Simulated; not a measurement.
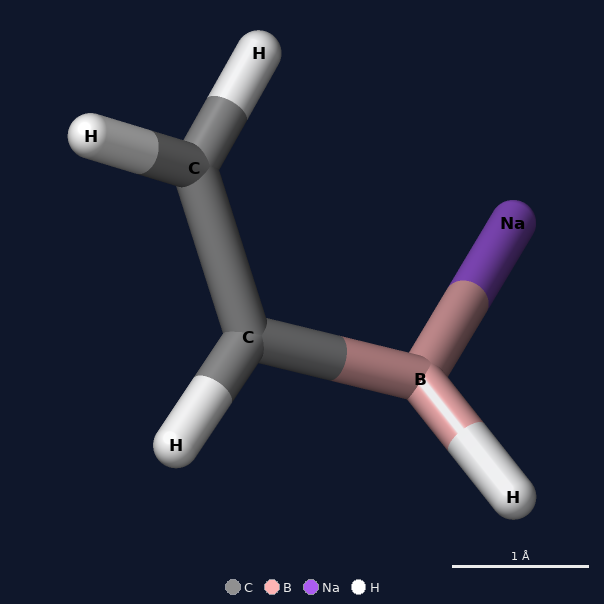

The picture shows a molecular structure as a stick model. Every bond is drawn as one stick, whatever its order.

The geometry was computed by an optimisation with PBE0-D4/def2-TZVP. No frequency run is at hand to confirm it as a minimum.

Give the formula.

C2H4BNa, 8 atoms: 2 carbon, 4 hydrogen, 1 boron and 1 sodium.

How many atoms are distinct by symmetry?

8: 1 C, 1 C, 1 B, 1 Na, 1 H, 1 H, 1 H, 1 H.

Count the bonded pairs by element.

3 C–H, 1 C–C, 1 C–B, 1 B–H, 1 B–Na. Sticks follow a distance rule.

More results for the same structure follow; atom numbers are the same in all pictures, views and colours differ.

### Geometry

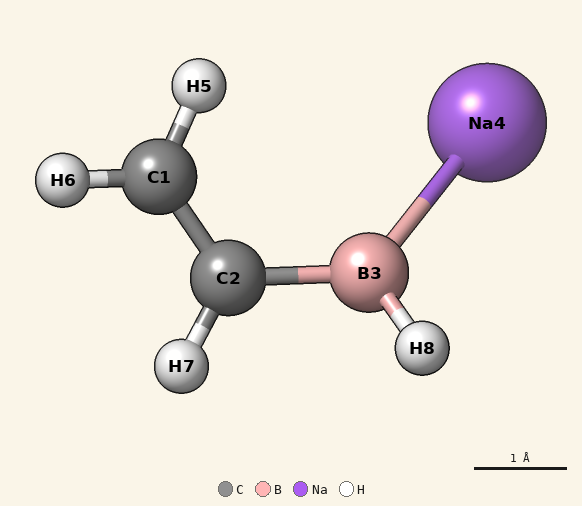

No frequency run is at hand to confirm it as a minimum.

Give the bond lengths.

```json
{"bond": "C1–C2", "length (Å)": "1.342"}
{"bond": "C1–H5", "length (Å)": "1.088"}
{"bond": "C1–H6", "length (Å)": "1.087"}
{"bond": "C2–B3", "length (Å)": "1.535"}
{"bond": "C2–H7", "length (Å)": "1.094"}
{"bond": "B3–Na4", "length (Å)": "2.499"}
{"bond": "B3–H8", "length (Å)": "1.210"}
```

### Electronic properties

No frequency run is at hand to confirm it as a minimum. Level of theory: RKS PBE0-D4/def2-TZVPP.

Estimate the HOMO energy (Kohn–Sham orbital).

−4.38 eV.

Estimate the HOMO–LUMO gap.

3.12 eV.

Give the dispersion correction at this level.

−11.0 kJ/mol.

### Charges

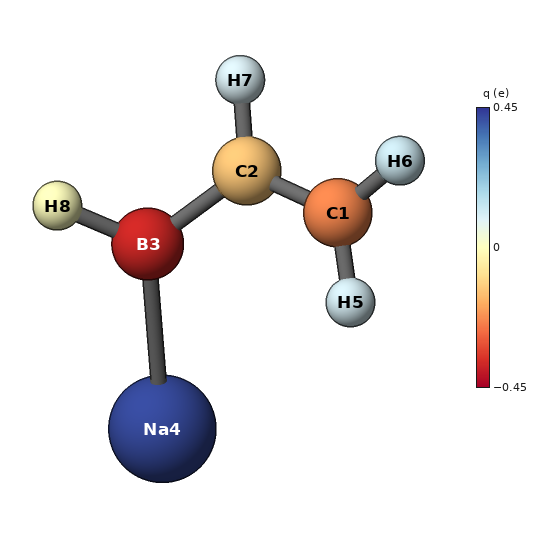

Atoms are coloured by their Mulliken charges. No frequency run is at hand to confirm it as a minimum. Level of theory: RKS PBE0-D4/def2-TZVP.

Which atom carries the highest charge (most positive or least negative)?

Na4 (0.42 e).

And the lowest?

B3 (−0.37 e).

Give the Mulliken charges atom by atom.

| atom | value (e) |
| --- | --- |
| C1 | −0.23 |
| C2 | −0.13 |
| B3 | −0.37 |
| Na4 | 0.42 |
| H5 | 0.11 |
| H6 | 0.12 |
| H7 | 0.09 |
| H8 | 0.00 |

### Dipole moment

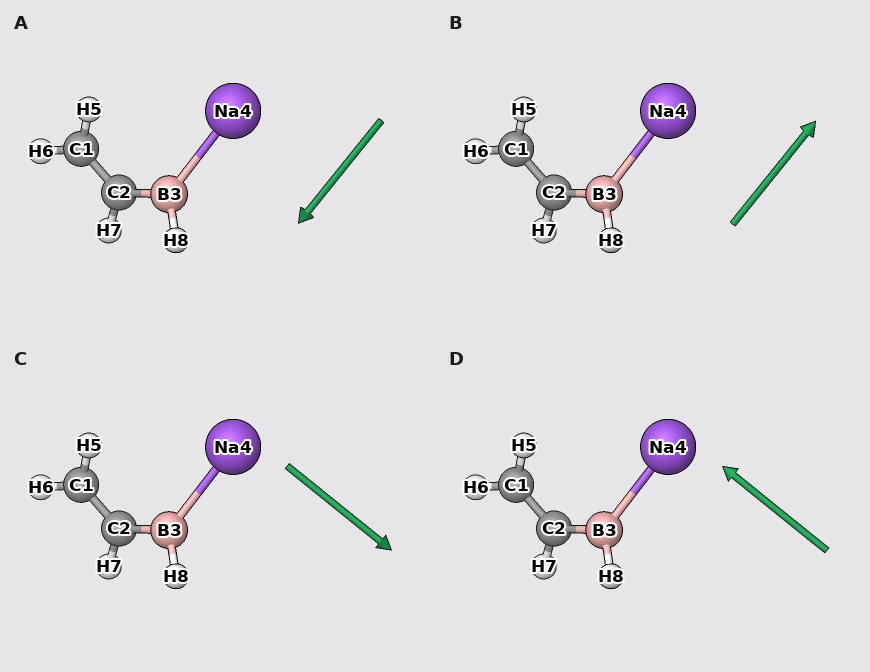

The same molecule four times, each with an arrow. No frequency run is at hand to confirm it as a minimum. Level of theory: RKS PBE0-D4/def2-TZVP.

Which arrow points along the dipole moment, from the negative to the positive end?

B. The dipole moment is 4.88 D; it points from the side of H7 to the side of Na4 (the outermost atoms at the two ends).

Mulliken values depend strongly on the basis set and can even reverse the polarity of a bond.

Wall-clock times with 8 atoms in the input: PBE0-D4/def2-TZVPP, 2.6 s; PBE0-D4/def2-TZVP, 24 s. They ran on 2 threads of Arm Neoverse V1. Launch command: `dft run in.yaml --threads 2 --pin off --events-out ev --progress --plain --max-ram 4352MiB`. The times give a sense of scale, and aren't a controlled comparison. The hosts were shared with other jobs. The program was a development build.
